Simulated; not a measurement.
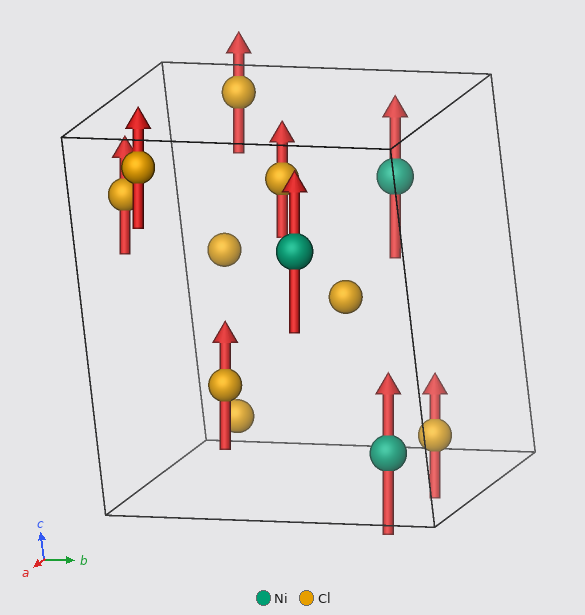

Spheres-only drawing of the structure, looking slightly off an axis. The wireframe shows the simulation cell. Arrows are the site magnetic moments above 0.25 μB; longer means larger, and red and blue are up and down (without spin-orbit coupling the axis itself is arbitrary).

This is the lowest state found for NiCl₄. The numbers come from an electronic-structure code, DFT, PAW plane waves, PBE, using a 420 eV plane-wave basis, a 3×3×3 sampling of the Brillouin zone, Fermi-Dirac smearing of 0.1 eV, collinear spins.

Which kind of magnetic order is this?

Ferromagnetic (within this cell). Site moments: 2 Ni +1.3 μB and 5 Cl +0.3 to +0.6 μB. The net spin moment of the whole cell is 5.6 μB, including what lies between the atoms and on sites without an arrow.

The geometry is that of a made-up disordered cell, without relaxation. A calculation with the program used it as input.

At this level of theory the cell isn't at rest (force components up to 1.4 eV/Å), so its distances can differ from those at equilibrium, the more so the softer the solid, and its magnetic state may change on relaxation.

The run behind this (10 atoms in its input) took 57 s (wall time) on 2 threads (processor not recorded). The program was a development build.
